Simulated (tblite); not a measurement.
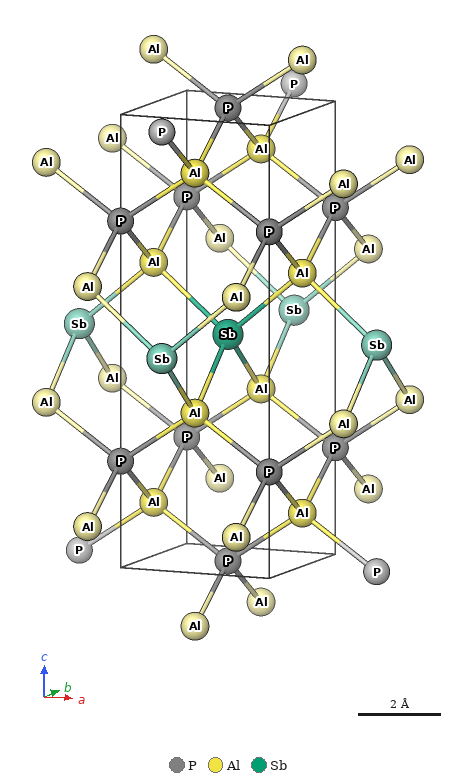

The structure (ball-and-stick view of the cell of the calculation, seen slightly off an axis; neighbours outside the cell are drawn fainter). An atom can appear more than once, as a periodic image.

# Single-point calculation of Al$_{4}$SbP$_{3}$

The run: single-point calculation of Al$_{4}$SbP$_{3}$ (P-4m2, 8 atoms in the cell). Method and program: GFN2-xTB tight binding on a periodic cluster of cells at the zone centre (tblite 0.8.0).

The structure was built on a prototype by a generator; it need not be a known phase. The run did not end well. The geometry comes from this level: r2SCAN.

Log
```
------------------------------------------------------------
  cycle        total energy    energy error   density error
------------------------------------------------------------
      1     -124.7945699373  -1.2565743E+02   3.8778616E-01
      2     -126.6261298387  -1.8315599E+00   4.0601208E-01
      3     -127.6812632390  -1.0551334E+00   1.7478469E-01
      4     -126.5826888647   1.0985744E+00   3.6354782E-01
      5     -127.7023646373  -1.1196758E+00   2.1710048E-01
      6     -128.0597035922  -3.5733895E-01   1.3847142E-01
      7     -128.1057581346  -4.6054542E-02   6.6661828E-02
      8     -128.1951902416  -8.9432107E-02   2.1184316E-02
      9     -128.1935648252   1.6254165E-03   1.5209639E-02
     10     -128.1973797854  -3.8149603E-03   1.4519390E-02
     11     -128.1975132483  -1.3346285E-04   1.4409647E-02
     12     -128.1962971258   1.2161225E-03   1.7152822E-02
     13     -128.1962632145   3.3911231E-05   1.8689314E-02
     14     -128.2016316646  -5.3684501E-03   1.9176907E-02
     15     -128.2029184389  -1.2867742E-03   1.9764830E-02
     16     -128.2004843545   2.4340843E-03   1.8997130E-02
     17     -128.1814330388   1.9051316E-02   2.5319021E-02
     18     -128.2514097144  -6.9976676E-02   4.6303672E-02
     19     -128.1727267350   7.8682979E-02   2.8490364E-02
     20     -127.8055226118   3.6720412E-01   1.2159126E-01
     21     -128.0522914445  -2.4676883E-01   7.1943466E-02
     22     -126.5030042005   1.5492872E+00   2.5198344E-01
     23     -127.4958715303  -9.9286733E-01   1.6272912E-01
     24     -127.9898633099  -4.9399178E-01   8.4244509E-02
     25     -128.1122962290  -1.2243292E-01   4.9794710E-02
     26     -128.2018889419  -8.9592713E-02   1.2647025E-02
     27     -128.2298862173  -2.7997275E-02   2.4299939E-02
     28     -128.2645521282  -3.4665911E-02   4.4119729E-02
     29     -128.2578250588   6.7270694E-03   4.0295870E-02
     30     -128.2445744857   1.3250573E-02   3.2305893E-02
     31     -128.2515474656  -6.9729800E-03   3.5899813E-02
     32     -128.2520237735  -4.7630783E-04   3.6039137E-02
     33     -128.2757473279  -2.3723554E-02   4.9611335E-02
     34     -128.2680775484   7.6697796E-03   4.5636344E-02
     35     -128.2918246989  -2.3747151E-02   5.5073836E-02
     36     -128.3296058723  -3.7781173E-02   6.8468235E-02
     37     -128.3293107583   2.9511401E-04   6.6752942E-02
     38     -128.3348798838  -5.5691255E-03   6.8050061E-02
     39     -128.3180334729   1.6846411E-02   6.3147017E-02
     40     -128.2968159284   2.1217544E-02   5.9476992E-02
     41     -128.2844040920   1.2411836E-02   5.6105696E-02
     42     -128.2766527462   7.7513459E-03   5.3219856E-02
     43     -128.2783465627  -1.6938166E-03   5.3540185E-02
     44     -128.2741414390   4.2051238E-03   5.2297837E-02
     45     -128.2513844425   2.2756996E-02   4.4622632E-02
     46     -128.2425057975   8.8786450E-03   3.9717980E-02
     47     -128.2393562172   3.1495803E-03   3.6940646E-02
     48     -128.2404742801  -1.1180629E-03   3.6391663E-02
     49     -128.2423180404  -1.8437603E-03   3.7174542E-02
     50     -128.2297129114   1.2605129E-02   3.0875454E-02
     51     -128.2145601921   1.5152719E-02   2.2988251E-02
     52     -128.2039475347   1.0612657E-02   1.9359291E-02
     53     -128.1961136871   7.8338477E-03   1.9645441E-02
     54     -128.1884506650   7.6630221E-03   2.2325197E-02
     55     -128.1828163583   5.6343067E-03   2.4977246E-02
     56     -128.1810281567   1.7882016E-03   2.5883672E-02
     57     -128.1827849175  -1.7567608E-03   2.4977410E-02
     58     -128.1873605935  -4.5756760E-03   2.2655606E-02
     59     -128.1926054282  -5.2448346E-03   2.0178275E-02
     60     -128.1977880220  -5.1825938E-03   1.8656446E-02
     61     -128.2014535633  -3.6655414E-03   1.8389086E-02
     62     -128.2030892423  -1.6356790E-03   1.8587198E-02
     63     -128.2039094214  -8.2017908E-04   1.8432111E-02
     64     -128.2093282045  -5.4187831E-03   2.0224704E-02
     65     -128.2115158825  -2.1876780E-03   2.1456702E-02
     66     -128.2117790751  -2.6319264E-04   2.1641004E-02
     67     -128.2108574979   9.2157728E-04   2.1094299E-02
     68     -128.2100604256   7.9707222E-04   2.0567126E-02
     69     -128.2101108689  -5.0443303E-05   2.0547947E-02
     70     -128.2099330006   1.7786838E-04   2.0453908E-02
     71     -128.2076129190   2.3200816E-03   1.9411461E-02
     72     -128.2059792130   1.6337060E-03   1.8771173E-02
     73     -128.2058803054   9.8907615E-05   1.8703716E-02
     74     -128.2057668627   1.1344271E-04   1.8680542E-02
     75     -128.2041809242   1.5859385E-03   1.8315905E-02
     76     -128.1993235569   4.8573673E-03   1.8062458E-02
     77     -128.1934709218   5.8526351E-03   1.9294951E-02
     78     -128.1921812573   1.2896645E-03   1.9758770E-02
     79     -128.1923615516  -1.8029428E-04   1.9681927E-02
     80     -128.1926417045  -2.8015288E-04   1.9601179E-02
     81     -128.1924848241   1.5688034E-04   1.9640312E-02
     82     -128.1939040081  -1.4191840E-03   1.9139890E-02
     83     -128.1961353108  -2.2313026E-03   1.8432911E-02
     84     -128.1983314081  -2.1960974E-03   1.8041901E-02
     85     -128.1999635844  -1.6321763E-03   1.7887553E-02
     86     -128.2014003212  -1.4367368E-03   1.7891767E-02
     87     -128.2002855622   1.1147591E-03   1.7831931E-02
     88     -128.2003442259  -5.8663737E-05   1.7815695E-02
     89     -128.1998045508   5.3967514E-04   1.7841839E-02
     90     -128.1990147169   7.8983383E-04   1.7907007E-02
     91     -128.2002170108  -1.2022938E-03   1.7835046E-02
     92     -128.2009916935  -7.7468276E-04   1.7866515E-02
     93     -128.2009770665   1.4627025E-05   1.7879143E-02
     94     -128.2001825924   7.9447409E-04   1.7870870E-02
     95     -128.1982850626   1.8975298E-03   1.8007130E-02
     96     -128.1993710688  -1.0860062E-03   1.7882130E-02
     97     -128.1987015883   6.6948050E-04   1.7912075E-02
     98     -128.1971835944   1.5179939E-03   1.8163501E-02
     99     -128.1968165518   3.6704256E-04   1.8241642E-02
    100     -128.1978068317  -9.9027994E-04   1.8060698E-02
    101     -128.1989885815  -1.1817498E-03   1.7886789E-02
    102     -128.1993627200  -3.7413847E-04   1.7852637E-02
    103     -128.1986698373   6.9288273E-04   1.7919935E-02
    104     -128.1976315776   1.0382597E-03   1.8060115E-02
    105     -128.1966601033   9.7147434E-04   1.8233723E-02
    106     -128.1966321007   2.8002528E-05   1.8238575E-02
    107     -128.1966540435  -2.1942716E-05   1.8238369E-02
    108     -128.1967134579  -5.9414456E-05   1.8232913E-02
    109     -128.1966688871   4.4570776E-05   1.8262405E-02
    110     -128.1966608651   8.0220389E-06   1.8264160E-02
    111     -128.1967206265  -5.9761392E-05   1.8261849E-02
    112     -128.1973729355  -6.5230905E-04   1.8150050E-02
    113     -128.1983485125  -9.7557694E-04   1.7995619E-02
    114     -128.1984725562  -1.2404378E-04   1.7980731E-02
    115     -128.1984377481   3.4808117E-05   1.7982607E-02
    116     -128.1988409317  -4.0318361E-04   1.7938729E-02
    117     -128.1982895122   5.5141952E-04   1.7998726E-02
    118     -128.1981237423   1.6576996E-04   1.8020451E-02
    119     -128.1982368363  -1.1309400E-04   1.8005414E-02
    120     -128.1986069513  -3.7011505E-04   1.7966090E-02
    121     -128.1984382312   1.6872010E-04   1.7988686E-02
    122     -128.1985335461  -9.5314911E-05   1.7976530E-02
    123     -128.1993647245  -8.3117837E-04   1.7905210E-02
    124     -128.2008076101  -1.4428856E-03   1.7876192E-02
    125     -128.2017780543  -9.7044421E-04   1.7926669E-02
    126     -128.2017130272   6.5027096E-05   1.7914236E-02
    127     -128.2032893361  -1.5763088E-03   1.8117505E-02
    128     -128.2030498314   2.3950462E-04   1.8074102E-02
    129     -128.2028746222   1.7520924E-04   1.8062661E-02
    130     -128.2018544211   1.0202011E-03   1.7989778E-02
    131     -128.2005891371   1.2652840E-03   1.7960558E-02
    132     -128.2004149054   1.7423168E-04   1.7960440E-02
    133     -128.2010000616  -5.8515620E-04   1.7975277E-02
    134     -128.1992545911   1.7454706E-03   1.8031909E-02
    135     -128.1980336373   1.2209538E-03   1.8148349E-02
    136     -128.2005366138  -2.5029764E-03   1.7993530E-02
    137     -128.2067187994  -6.1821856E-03   1.9095616E-02
    138     -128.2106305269  -3.9117275E-03   2.0869021E-02
    139     -128.2125426578  -1.9121309E-03   2.1948199E-02
    140     -128.2130699138  -5.2725593E-04   2.2251649E-02
    141     -128.2129902718   7.9641964E-05   2.2217036E-02
    142     -128.2164258937  -3.4356219E-03   2.4502518E-02
    143     -128.2194367920  -3.0108984E-03   2.6510194E-02
    144     -128.2206481312  -1.2113391E-03   2.7261928E-02
    145     -128.2207085285  -6.0397294E-05   2.7290121E-02
    146     -128.2213795809  -6.7105246E-04   2.7961702E-02
    147     -128.2215061263  -1.2654535E-04   2.8063450E-02
    148     -128.2208706880   6.3543829E-04   2.7625047E-02
    149     -128.2198576581   1.0130299E-03   2.6952985E-02
    150     -128.2171966967   2.6609614E-03   2.5216400E-02
------------------------------------------------------------

 total:                                  22.568 sec
tblite.exceptions.TBLiteRuntimeError: SCF not converged in 150 cycles
```

This output came from the following input.

Input
```python
import json
from ase import Atoms
from ase.build import make_supercell
from ase.units import Bohr, GPa, Hartree
from tblite.interface import Calculator

atoms = Atoms(['P', 'Al', 'P', 'Al', 'P', 'Al', 'Sb', 'Al'],
              cell=[[3.99699901, 0.0, 0.0], [0.0, 3.99699901, 0.0], [0.0, 0.0, 11.28278572]],
              scaled_positions=[[0.0, 0.0, 0.235024048], [0.0, 0.5, 0.117367492], [0.5, 0.5, 0.0], [0.5, 0.0, 0.882632508], [0.0, 0.0, 0.764975952], [0.0, 0.5, 0.647043937], [0.5, 0.5, 0.5], [0.5, 0.0, 0.352956063]],
              pbc=True)
cluster = make_supercell(atoms, [[3, 0, 0], [0, 3, 0], [0, 0, 1]])
calc = Calculator('GFN2-xTB', cluster.numbers, cluster.positions / Bohr, lattice=cluster.cell[:] / Bohr, periodic=cluster.pbc)
calc.set('temperature', 0.02 / Hartree)
calc.set('max-iter', 150)
res = calc.singlepoint()
levels = res.get('orbital-energies') * Hartree
nv = round(res.get('orbital-occupations').sum() / 2)
cells = len(cluster) // len(atoms)
out = {'energy_per_cell': res.get('energy') * Hartree / cells, 'homo': levels[nv - 1], 'lumo': levels[nv],
       'stress': (-res.get('virial') * Hartree / cluster.get_volume() / GPa).tolist(), 'charges': res.get('charges')[:len(atoms)].tolist(), 'electrons': 2 * nv / cells}
json.dump(out, open('results.json', 'w'))
for key, value in out.items():
    print(key, value)
```

Launch command:
```bash
python run.py
```

Outcome

```json
{"quantity": "outcome", "value": "not converged"}
{"quantity": "space group (tolerance 0.01 Å)", "value": "P-4m2 (115)"}
{"quantity": "hardware", "value": "1 thread of Arm Neoverse V2, 24 GiB of memory available, shared host"}
{"quantity": "wall time", "value": "23 s"}
{"quantity": "peak memory", "value": "0.15 GiB"}
```

The run did not converge. Its last values are not results.
